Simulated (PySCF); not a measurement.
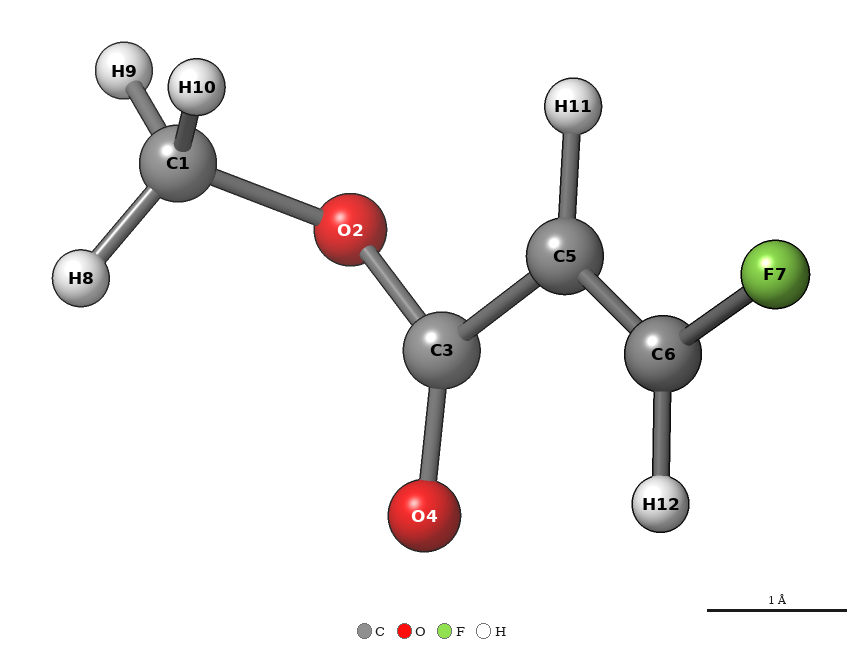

Orthographic view with a scale bar. Geometry: an image of a reaction path computed with GFN2-xTB, not a minimum.

Reconstruct the coordinates (Å) as seen: x to the right, y up, z towards the viewer, origin at the mean of the atomic positions.

```xyz
12
C4H5FO2
C   -1.74   0.74  -0.88
O   -0.50   0.26  -1.37
C    0.16  -0.61  -0.53
O    0.04  -1.80  -0.62
C    1.05   0.07   0.43
C    1.75  -0.63   1.31
F    2.56  -0.06   2.19
H   -2.44  -0.09  -0.72
H   -2.13   1.41  -1.64
H   -1.60   1.29   0.06
H    1.11   1.15   0.39
H    1.73  -1.71   1.38
```

The PBE0/pcSseg-1 NMR shielding run behind this (12 atoms in its input) took 8.8 s of wall time on one thread of Intel Xeon 6975P-C, with a peak memory of 0.71 GiB. The host was shared, so the time is rough.
